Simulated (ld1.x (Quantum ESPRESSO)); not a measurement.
# Pseudopotential generation for V: ultrasoft, PBE

Do these settings give a usable potential? It is generated, then checked for transferability, scattering, ghosts and hardness.

The numbers are computed with ld1.x (Quantum ESPRESSO) 7.5 (PBE, scalar-relativistic, spin-unpolarised reference atom).

## 1. Starting point

The settings as typed:

| Item | Value |
| --- | --- |
| element | vanadium (V, Z = 23) |
| type | ultrasoft |
| frozen core | [Ne] 3s2 |
| valence charge | 11 |
| reference configuration | 3p6 3d3 4s2 4p0 |
| partial waves | 4s (bound): rcut 2.30, rcutus 2.60 bohr; 4s channel at 0.35 Ry: rcut 2.30, rcutus 2.60 bohr; 3p (bound): rcut 1.40, rcutus 1.95 bohr; 4p (bound, empty): rcut 1.40, rcutus 1.95 bohr; 3d (bound): rcut 1.40, rcutus 1.90 bohr; 3d channel at 4.5 Ry: rcut 1.40, rcutus 1.90 bohr |
| local potential | all-electron potential smoothed inside 1.60 bohr (lloc = -1) |
| core correction | a·sin(br)/r model core inside 1.05 bohr |
| augmentation charge | PSQ, radius 1.50 bohr |

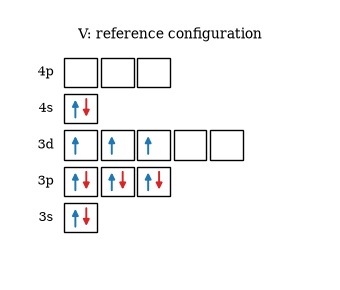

The outer shells as boxes. The arrows follow Hund's rule for the drawing; the calculation itself is spin-unpolarised.

An earlier all-electron run gives the scale for the radii.

All-electron outer shells of the reference configuration (PBE, scalar-relativistic, ld1.x):

```csv
shell,level (eV),outermost node (bohr),outermost maximum (bohr)
2p,-503.16,–,0.21
3s,-70.24,0.38,0.82
3p,-44.04,0.35,0.84
3d,-5.16,–,0.90
4s,-4.70,1.17,2.76
4p,-1.44,1.30,3.63
```

## 2. The generation run

Input file V.in:

```
 &input
   title='V', zed=23., rel=1, dft='PBE', iswitch=3,
   config='[Ar] 3d3 4s2 4p0',
   nld=3, rlderiv=2.85, eminld=-5.0, emaxld=5.0, deld=0.02
 /
 &inputp
   pseudotype=3, tm=.true., lloc=-1, rcloc=1.60,
   nlcc=.true., rcore=1.05,
   which_augfun='PSQ', rmatch_augfun=1.50,
   file_pseudopw='V.UPF', file_wfcaegen='ae.wfc', file_wfcncgen='nc.wfc', file_beta='beta', file_chi='chi', file_wfcusgen='us.wfc'
 /
6
4S  1  0   2.00   0.00  2.30  2.60  0.0
4S  1  0   0.00   0.35  2.30  2.60  0.0
3P  2  1   6.00   0.00  1.40  1.95  0.0
4P  3  1   0.00   0.00  1.40  1.95  0.0
3D  3  2   3.00   0.00  1.40  1.90  0.0
3D  3  2   0.00   4.50  1.40  1.90  0.0
 &test
   configts(1)='3p6 3d3 4s2 4p0'
 /
```

Started as:

```
$ ld1.x < V.in > V.out
```

Output in V.out (without the banner and most projector matrices):

```text
     Program LD1 v.7.5
     --------------------------- All-electron run ----------------------------

     V
     scalar relativistic calculation

     atomic number is 23.00
     dft =PBE   lsd =0 sic =0 latt =0  beta=0.20 tr2=1.0E-14
     Exchange-correlation= PBE
                           (   1   4   3   4   0   0   0)
     mesh =1181 r(mesh) = 100.93793 a.u. xmin = -7.00 dx = 0.01250
     1 Ry =  13.60569312 eV, c = 137.03599908

     n l     nl                  e(Ry)          e(Ha)          e(eV)
     1 0     1S 1( 2.00)      -394.2962      -197.1481     -5364.6728
     2 0     2S 1( 2.00)       -44.2933       -22.1466      -602.6404
     2 1     2P 1( 6.00)       -36.9815       -18.4907      -503.1587
     3 0     3S 1( 2.00)        -5.1622        -2.5811       -70.2352
     3 1     3P 1( 6.00)        -3.2370        -1.6185       -44.0412
     3 2     3D 1( 3.00)        -0.3796        -0.1898        -5.1645
     4 0     4S 1( 2.00)        -0.3456        -0.1728        -4.7020
     4 1     4P 1( 0.00)        -0.1061        -0.0531        -1.4439

     final scf error:  5.2E-15 reached in  29 iterations

     Etot =   -1898.012815 Ry,    -949.006408 Ha,  -25823.779905 eV

     Ekin =    1915.596250 Ry,     957.798125 Ha,   26063.014723 eV
     Encl =   -4517.437358 Ry,   -2258.718679 Ha,  -61462.866401 eV
     Eh   =     794.052679 Ry,     397.026339 Ha,   10803.637071 eV
     Exc  =     -90.224385 Ry,     -45.112193 Ha,   -1227.565299 eV

     normalization and overlap integrals

     s(1S/1S) =  1.000000  <r> =   0.0664  <r2> =    0.0059  r(max) =   0.0435
     s(2S/2S) =  1.000000  <r> =   0.3082  <r2> =    0.1123  r(max) =   0.2565
     s(2P/2P) =  1.000000  <r> =   0.2741  <r2> =    0.0926  r(max) =   0.2074
     s(3S/3S) =  1.000000  <r> =   0.9484  <r2> =    1.0380  r(max) =   0.8204
     s(3P/3P) =  1.000000  <r> =   1.0166  <r2> =    1.2187  r(max) =   0.8411
     s(3D/3D) =  1.000000  <r> =   1.4490  <r2> =    2.8547  r(max) =   0.8954
     s(4S/4S) =  1.000000  <r> =   3.3503  <r2> =   12.9900  r(max) =   2.7580
     s(4P/4P) =  1.000000  <r> =   4.7239  <r2> =   26.4989  r(max) =   3.6310

     ------------------------ End of All-electron run ------------------------

     --------------------- Generating US pseudopotential ---------------------

      Generating local potential from pseudized AE potential:
      Matching radius rcloc =   1.6000

      Local pseudo, rcloc= 1.591 Estimated cut-off energy=     9.78 Ry

      Computing core charge for nlcc:

       r > 1.05 : true rho core
       r < 1.05 : rho core = a sin(br)/r    a=   3.10  b=   2.35

      Integrated core pseudo-charge :   2.12
      Wfc-us  4S rcutus= 2.623  Estimated cut-off energy=     6.35 Ry
      Wfc-us  4S rcutus= 2.623  Estimated cut-off energy=     7.47 Ry
      Wfc-us  3P rcutus= 1.944  Estimated cut-off energy=    22.83 Ry
      Wfc-us  4P rcutus= 1.944  Estimated cut-off energy=    43.34 Ry
      Wfc-us  3D rcutus= 1.896  Estimated cut-off energy=    32.21 Ry
      Wfc-us  3D rcutus= 1.896  Estimated cut-off energy=    31.17 Ry

     Q pseudized with Bessel functions
     Expected ecutrho=     181.3432 due to l1=  2   l2=  2

     ------------------- End of pseudopotential generation -------------------

     [... the all-electron block is printed once more ...]


     Computing logarithmic derivative in   2.84560
     Computing logarithmic derivative in   2.84560
     Computing the partial wave expansion
     R is outside the sphere for l=    0 j= 0.00
     R is outside the sphere for l=    0 j= 0.00
     R is outside the sphere for l=    1 j= 0.00
     R is outside the sphere for l=    1 j= 0.00
     R is outside the sphere for l=    2 j= 0.00
     R is outside the sphere for l=    2 j= 0.00

     ---------------------- Testing the pseudopotential ----------------------

     V
     scalar relativistic calculation

     atomic number is 23.00   valence charge is 11.00
     dft =PBE   lsd =0 sic =0 latt =0  beta=0.20 tr2=1.0E-14
     mesh =1181 r(mesh) = 100.93793 xmin = -7.00 dx = 0.01250

     n l     nl             e AE (Ry)        e PS (Ry)    De AE-PS (Ry)
     2 1     3P   1( 6.00)       -3.23697       -3.23696       -0.00000
     3 2     3D   1( 3.00)       -0.37958       -0.37958        0.00000
     1 0     4S   1( 2.00)       -0.34559       -0.34559        0.00000
     3 1     4P   1( 0.00)       -0.10613       -0.10612       -0.00000

     eps = 5.7E-16  iter =  4

     Etot =   -1898.012815 Ry,    -949.006408 Ha,  -25823.779905 eV
     Etotps =   -99.652940 Ry,     -49.826470 Ha,   -1355.847326 eV

     Ekin =      19.912446 Ry,       9.956223 Ha,     270.922627 eV
     Encl =    -202.627052 Ry,    -101.313526 Ha,   -2756.881494 eV
     Ehrt =      79.050536 Ry,      39.525268 Ha,    1075.537336 eV
     Ecxc =     -16.871672 Ry,      -8.435836 Ha,    -229.550791 eV
     (Ecc =      -2.169854 Ry,      -1.084927 Ha,     -29.522362 eV)
     Epseu=      20.882802 Ry,      10.441401 Ha,     284.124996 eV

     ---------------------- End of pseudopotential test ----------------------
```

It took 1.7 s on 1 thread of Neoverse-V1, shared host. (Generation and the later configuration tests together.)

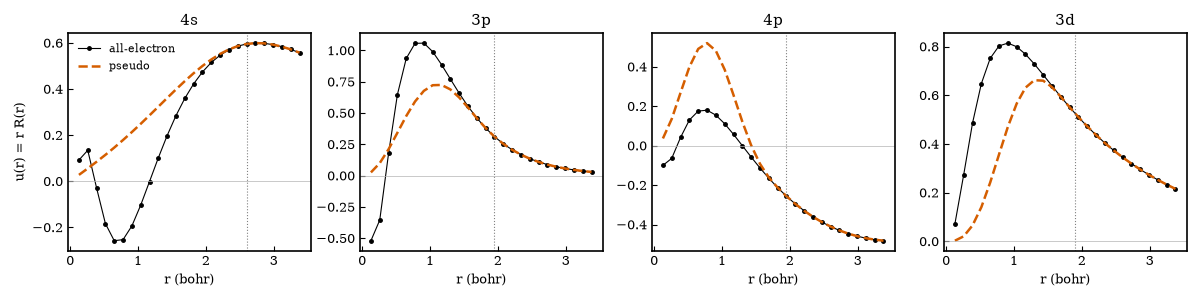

All-electron and pseudo partial waves (4s, 3p, 4p, 3d), with the matching radii dotted. The curves join 26 sampled radii, too few to resolve the innermost nodes.

## 3. Configuration tests

Input file V.test.in:

```
 &input
   title='V', zed=23., rel=1, dft='PBE', iswitch=2,
   config='[Ar] 3d3 4s2 4p0'
 /
 &test
   file_pseudo='V.UPF', nconf=8,
   configts(1)='3p6 3d3 4s2 4p0',
   configts(2)='3p6 3d3 4s1 4p0',
   configts(3)='3p6 3d3 4s0 4p0',
   configts(4)='3p6 3d2 4s0 4p0',
   configts(5)='3p6 3d2 4s2 4p1',
   configts(6)='3p6 3d4 4s1 4p0',
   configts(7)='3p6 3d3 4s1.5 4p0',
   configts(8)='3p6 3d3 4s0 4p1'
 /
```

Started as:

```
$ ld1.x < V.test.in > V.test.out
```

V.test.out, the pseudopotential blocks:

```text
     ---------------------- Testing the pseudopotential ----------------------

     V
     scalar relativistic calculation

     atomic number is 23.00   valence charge is 11.00
     dft =PBE   lsd =0 sic =0 latt =0  beta=0.20 tr2=1.0E-14
     mesh =1181 r(mesh) = 100.93793 xmin = -7.00 dx = 0.01250

     n l     nl             e AE (Ry)        e PS (Ry)    De AE-PS (Ry)
     2 1     3P   1( 6.00)       -3.23697       -3.23696       -0.00000
     3 2     3D   1( 3.00)       -0.37958       -0.37958        0.00000
     1 0     4S   1( 2.00)       -0.34559       -0.34559        0.00000
     3 1     4P   1( 0.00)       -0.10613       -0.10612       -0.00000

     eps = 5.7E-16  iter =  4

     Etot =   -1898.012815 Ry,    -949.006408 Ha,  -25823.779905 eV
     Etotps =   -99.652940 Ry,     -49.826470 Ha,   -1355.847326 eV

     Ekin =      19.912446 Ry,       9.956223 Ha,     270.922627 eV
     Encl =    -202.627052 Ry,    -101.313526 Ha,   -2756.881494 eV
     Ehrt =      79.050536 Ry,      39.525268 Ha,    1075.537336 eV
     Ecxc =     -16.871672 Ry,      -8.435836 Ha,    -229.550791 eV
     (Ecc =      -2.169854 Ry,      -1.084927 Ha,     -29.522362 eV)
     Epseu=      20.882802 Ry,      10.441401 Ha,     284.124996 eV

     ---------------------- End of pseudopotential test ----------------------

     ---------------------- Testing the pseudopotential ----------------------

     V
     [...]
     n l     nl             e AE (Ry)        e PS (Ry)    De AE-PS (Ry)
     2 1     3P   1( 6.00)       -3.79624       -3.79645        0.00020
     3 2     3D   1( 3.00)       -0.92848       -0.92881        0.00033
     1 0     4S   1( 1.00)       -0.80115       -0.80109       -0.00007
     3 1     4P   1( 0.00)       -0.50232       -0.50257        0.00024

     eps = 5.1E-16  iter = 10

     Etot =   -1897.444328 Ry,    -948.722164 Ha,  -25816.045246 eV
     Etotps =   -99.084433 Ry,     -49.542217 Ha,   -1348.112393 eV
     dEtot_ae =       0.568487 Ry
     dEtot_ps =       0.568507 Ry,   Delta E=      -0.000020 Ry

     [...]
     ---------------------- End of pseudopotential test ----------------------

     ---------------------- Testing the pseudopotential ----------------------

     V
     [...]
     n l     nl             e AE (Ry)        e PS (Ry)    De AE-PS (Ry)
     2 1     3P   1( 6.00)       -4.45281       -4.45401        0.00120
     3 2     3D   1( 3.00)       -1.56677       -1.56798        0.00121
     1 0     4S   1( 0.00)       -1.30829       -1.30815       -0.00014
     3 1     4P   1( 0.00)       -0.95286       -0.95413        0.00127

     eps = 8.7E-15  iter =  9

     Etot =   -1896.393595 Ry,    -948.196797 Ha,  -25801.749288 eV
     Etotps =   -98.033733 Ry,     -49.016867 Ha,   -1333.816892 eV
     dEtot_ae =       1.619221 Ry
     dEtot_ps =       1.619207 Ry,   Delta E=       0.000014 Ry

     [...]
     ---------------------- End of pseudopotential test ----------------------

     ---------------------- Testing the pseudopotential ----------------------

     V
     [...]
     n l     nl             e AE (Ry)        e PS (Ry)    De AE-PS (Ry)
     2 1     3P   1( 6.00)       -5.68090       -5.68982        0.00892  !
     3 2     3D   1( 2.00)       -2.71620       -2.72027        0.00408
     1 0     4S   1( 0.00)       -2.04038       -2.04377        0.00339
     3 1     4P   1( 0.00)       -1.60409       -1.61399        0.00989  !

     eps = 6.2E-15  iter =  7

     Etot =   -1894.269646 Ry,    -947.134823 Ha,  -25772.851498 eV
     Etotps =   -95.907815 Ry,     -47.953907 Ha,   -1304.892292 eV
     dEtot_ae =       3.743169 Ry
     dEtot_ps =       3.745126 Ry,   Delta E=      -0.001957 Ry

     [...]
     ---------------------- End of pseudopotential test ----------------------

     ---------------------- Testing the pseudopotential ----------------------

     V
     [...]
     n l     nl             e AE (Ry)        e PS (Ry)    De AE-PS (Ry)
     2 1     3P   1( 6.00)       -3.70681       -3.71932        0.01251  !
     3 2     3D   1( 2.00)       -0.78057       -0.78620        0.00563  !
     1 0     4S   1( 2.00)       -0.48216       -0.48556        0.00339
     3 1     4P   1( 1.00)       -0.19073       -0.18617       -0.00456

     eps = 7.8E-15  iter = 13

     Etot =   -1897.588153 Ry,    -948.794076 Ha,  -25818.002079 eV
     Etotps =   -99.225139 Ry,     -49.612569 Ha,   -1350.026788 eV
     dEtot_ae =       0.424662 Ry
     dEtot_ps =       0.427802 Ry,   Delta E=      -0.003139 Ry

     [...]
     ---------------------- End of pseudopotential test ----------------------

     ---------------------- Testing the pseudopotential ----------------------

     V
     [...]
     n l     nl             e AE (Ry)        e PS (Ry)    De AE-PS (Ry)
     2 1     3P   1( 6.00)       -2.97908       -2.97912        0.00004
     3 2     3D   1( 4.00)       -0.17849       -0.17908        0.00059
     1 0     4S   1( 1.00)       -0.28474       -0.28436       -0.00038
     3 1     4P   1( 0.00)       -0.07731       -0.07757        0.00027

     eps = 4.3E-15  iter = 11

     Etot =   -1897.969752 Ry,    -948.984876 Ha,  -25823.194002 eV
     Etotps =   -99.610489 Ry,     -49.805244 Ha,   -1355.269739 eV
     dEtot_ae =       0.043063 Ry
     dEtot_ps =       0.042452 Ry,   Delta E=       0.000611 Ry

     [...]
     ---------------------- End of pseudopotential test ----------------------

     ---------------------- Testing the pseudopotential ----------------------

     V
     [...]
     n l     nl             e AE (Ry)        e PS (Ry)    De AE-PS (Ry)
     2 1     3P   1( 6.00)       -3.50329       -3.50334        0.00005
     3 2     3D   1( 3.00)       -0.64172       -0.64186        0.00013
     1 0     4S   1( 1.50)       -0.56614       -0.56611       -0.00003
     3 1     4P   1( 0.00)       -0.29548       -0.29556        0.00008

     eps = 1.7E-15  iter = 10

     Etot =   -1897.785591 Ry,    -948.892795 Ha,  -25820.688362 eV
     Etotps =   -99.425700 Ry,     -49.712850 Ha,   -1352.755566 eV
     dEtot_ae =       0.227224 Ry
     dEtot_ps =       0.227240 Ry,   Delta E=      -0.000016 Ry

     [...]
     ---------------------- End of pseudopotential test ----------------------

     ---------------------- Testing the pseudopotential ----------------------

     V
     [...]
     n l     nl             e AE (Ry)        e PS (Ry)    De AE-PS (Ry)
     2 1     3P   1( 6.00)       -3.88968       -3.89976        0.01008  !
     3 2     3D   1( 3.00)       -1.01479       -1.02061        0.00583  !
     1 0     4S   1( 0.00)       -0.85381       -0.85553        0.00172
     3 1     4P   1( 1.00)       -0.54932       -0.54600       -0.00332

     eps = 7.9E-15  iter = 11

     Etot =   -1897.142618 Ry,    -948.571309 Ha,  -25811.940268 eV
     Etotps =   -98.780375 Ry,     -49.390188 Ha,   -1343.975473 eV
     dEtot_ae =       0.870197 Ry
     dEtot_ps =       0.872565 Ry,   Delta E=      -0.002368 Ry

     [...]
     ---------------------- End of pseudopotential test ----------------------
```

Excitation and ionisation energies from 3p6 3d3 4s2 4p0, with the error of the potential.

| valence configuration | charge | ΔE all-electron (eV) | error AE − PS (meV) |
| --- | --- | --- | --- |
| 3p6 3d3 4s1 4p0 | +1 | 7.735 | -0.3 |
| 3p6 3d3 4s0 4p0 | +2 | 22.031 | +0.2 |
| 3p6 3d2 4s0 4p0 | +3 | 50.928 | -27 |
| 3p6 3d2 4s2 4p1 | 0 | 5.778 | -43 |
| 3p6 3d4 4s1 4p0 | 0 | 0.586 | +8.3 |
| 3p6 3d3 4s1.5 4p0 | +0.5 | 3.092 | -0.2 |
| 3p6 3d3 4s0 4p1 | +1 | 11.840 | -32 |

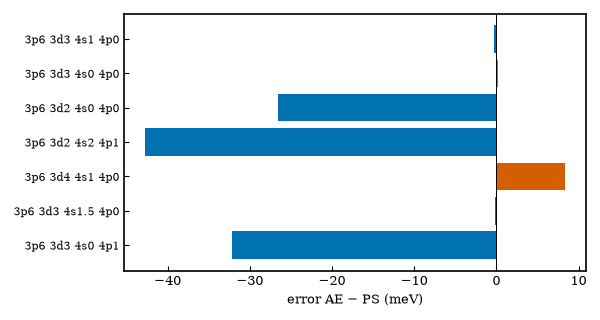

Error of the potential in each test configuration.

## 4. Scattering by logarithmic derivatives

Taken from the files of the generation run. The phase is arctan(r·u′/u) with u = r·R, unwrapped, with energies in Ry. A pole is an energy at which the radial function vanishes at the test radius. The pseudo phase is shifted by a multiple of π to meet the all-electron one at the reference energy. Levels narrower than the energy grid can be missing from the poles. Left out: p, where the overlap operator is not positive , so their phases aren't trusted. The last column is the largest difference on the grid between −1 and +1 Ry.

| channel | radius (bohr) | reference (Ry) | poles AE | poles PS | window around the reference with phases within 0.05 rad (Ry) | largest difference near zero (rad) |
| --- | --- | --- | --- | --- | --- | --- |
| s | 2.85 | -0.35 | 1.42 | -1.93, 1.42 | -1.9 to 3.7 | 0.000 |
| d | 2.85 | -0.38 | -0.22, 3.67 | -0.22, 3.67 | the whole range | 0.011 |

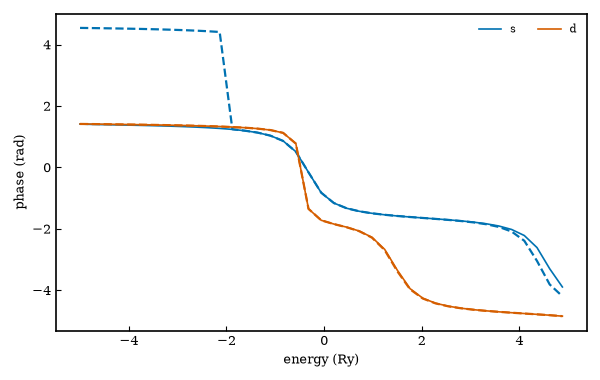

Phases by channel: all-electron solid, pseudo dashed.

## 5. Plane-wave convergence, by spherical Bessel functions

This step uses the generator's waves and projectors in a separate script. Basis: spherical Bessel functions vanishing at 20 bohr, q² up to the cutoff; potential fixed at the reference.

No cutoffs are read. The overlap operator is not positive in p (lowest eigenvalue -0.166), so the test is not defined there. Ghost test: ghost state, bound below the all-electron valence or empty levels of the same l: s at -26.2 eV (p not tested).

## 6. What came out

| quantity | value |
| --- | --- |
| cutoffs | not determined |
| bound ghosts | s at -26.18 eV |
| largest test error (AE − PS) | -43 meV, for 3p6 3d2 4s2 4p1 |
| largest phase difference near zero energy, channels read | 0.011 rad |
| lowest eigenvalue of the overlap (Bessel basis) | -0.166 (p) |
| density cutoff estimated by the generator | 181 Ry |

**Reading.** A bound ghost (s) makes it unfit for use: electrons can fall into a state that the atom doesn't have. The overlap operator is not positive definite in p, so a plane-wave run would break down once the basis is large enough. The worst unpolarised test, 3p6 3d2 4s2 4p1, is off by 43 meV on 5.8 eV; by total energies transferability rates as fair. No cutoffs are read. Near zero energy the phases of the channels with partial waves that could be evaluated agree within 0.011 rad. The pseudo curves have a pole with no partner nearby in the atom's: s at -1.93 Ry. All of this concerns the isolated atom, not yet a solid.
